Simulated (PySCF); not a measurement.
C$_{3}$H$_{7}$NSi (SMILES [SiH3]NC1C=C1)

Input

```
{"job": {"kind": "nmr", "xc": "PBE0", "basis": "pcSseg-1"}, "charge": 0, "multiplicity": 1}
Si     1.932759     0.387508    -0.460853
N      0.305385    -0.143220    -0.612053
C     -0.764591     0.301609     0.227186
C     -1.501339    -0.644270     1.124703
C     -2.139009    -0.248153     0.055638
H      1.895091     1.850110    -0.490859
H      2.616317    -0.034572     0.773615
H      2.609129    -0.186965    -1.621376
H      0.132085    -1.065889    -0.982772
H     -0.609872     1.332672     0.527857
H     -1.473500    -1.250510     1.998058
H     -3.001257    -0.299006    -0.565169
```

Launched as:

```sh
OMP_NUM_THREADS=1 python probes_run.py task.json out
```

Geometry: GFN2-xTB.

Level of theory: PySCF, PBE0/pcSseg-1, SCF density, gas phase, non-relativistic.

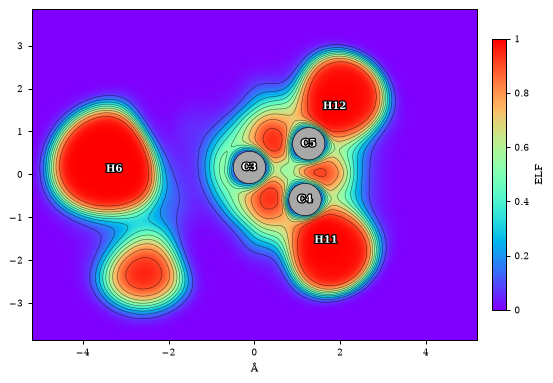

Figure 1. ELF on the plane of atoms C3, C4 and H11. Grey discs cover the atomic cores.

### Read the bonding off the picture.

The plane passes through C and H nuclei.
C–C (1.31 Å): the ELF peaks at about 0.85 between the atoms: a short, multiple covalent bond.
C–C (1.49 Å): the ELF peaks at about 0.85 between the atoms (a covalent bond).
C–H (1.06 Å): the ELF climbs to about 1 towards the hydrogen, as it does in any bond to H: an ordinary covalent bond to hydrogen.

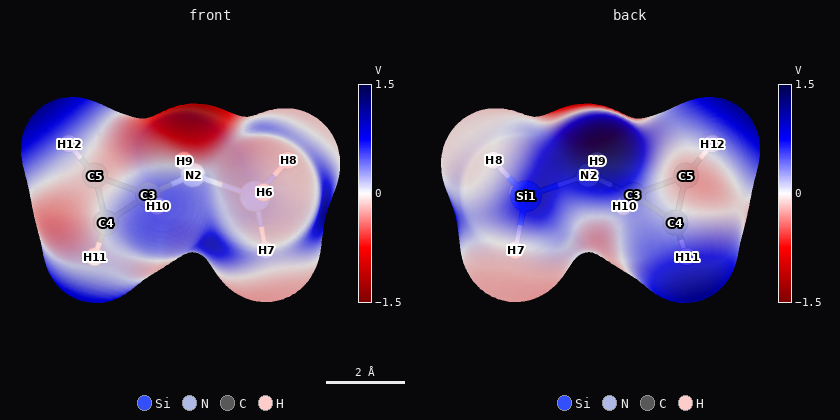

Figure 2. The molecular electrostatic potential painted on the density surface at 0.002 e/bohr³, seen from the front and from behind; red is negative and blue positive.

### Where is the surface potential most negative and most positive?

The most negative region (about −1.2 V) lies over N2, the most positive (about +1.4 V) over H9. N2 is a likely acceptor of a hydrogen bond.

### What dipole moment does the calculation give?

Its dipole moment is 1.31 D.

Time and hardware: the PBE0/pcSseg-1 NMR shielding run behind this (12 atoms in its input) took 14 s of wall time on one thread of Arm Neoverse V2, with a peak memory of 0.57 GiB. The host was shared with other jobs.
